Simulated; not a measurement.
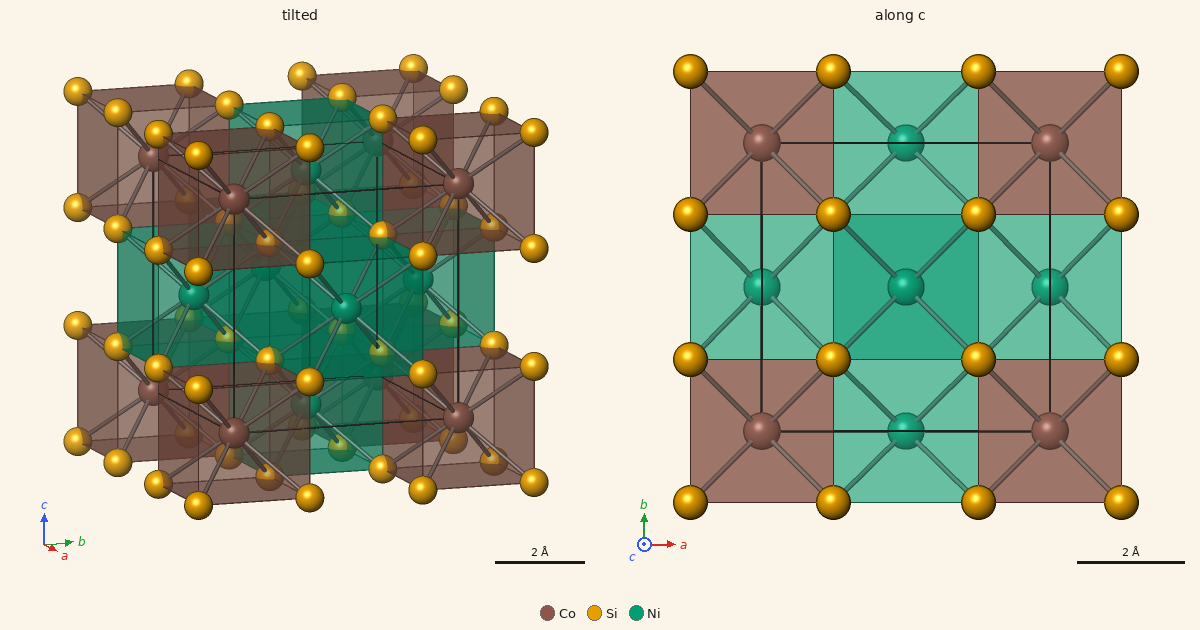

A polyhedral rendering, viewed slightly off an axis and along the c axis. The outline marks the conventional unit cell. Some atoms of the next cells are drawn as well.

CoSi8Ni3, space group Pm-3m (No. 221), a = 5.410 Å, b = 5.410 Å, c = 5.410 Å, α = 90.00°, β = 90.00°, γ = 90.00°. Starting structure: a structure type filled with these elements by a generator (whether the compound takes this form wasn't checked). Earlier steps of the study, as a rule a relaxation of our own, may have changed the cell and positions, so they can lie some per cent off the listed ones. It was run through an electronic-structure code as a DFT input.

This one geometry was computed with an electronic-structure code (DFT, plane waves, PAW) at three levels of theory: r2SCAN, LDA and PBE.

### Which level gives the highest pressure at this volume, and what does that say about its equilibrium volume?

Highest: PBE (0.0 GPa), which points to the largest equilibrium volume. Lowest, with the smallest volume: LDA (-8.1 GPa). Levels within 0.5 GPa of each other can't be told apart.

### How does the band gap change with the level of theory?

All levels give a metal.

### Collect the results in a table.

| level | cutoff (eV) | k-mesh of the run's cell | gap (eV) | pressure (GPa) |
| --- | --- | --- | --- | --- |
| r2SCAN | 500 | 8×8×8 | metal | -5.4 |
| LDA | 420 | 8×8×8 | metal | -8.1 |
| PBE | 420 | 8×8×8 | metal | 0.0 |

Gaps are taken on the k-mesh, the band path or extra points of each run.

Wall-clock times with 12 atoms in the input: PBE single point, 30 s; LDA single point, 30 s; r2SCAN single point, 50 s. They ran on 4 threads of Arm Neoverse V1. Launch command: `dft run input.yaml --threads 4 --pin off --max-ram 8192MiB --backend cpu --events-out ev --progress --plain --runs-dir out`. Each time covers all that its run computed. The hosts were shared with other jobs. The program was a development build.
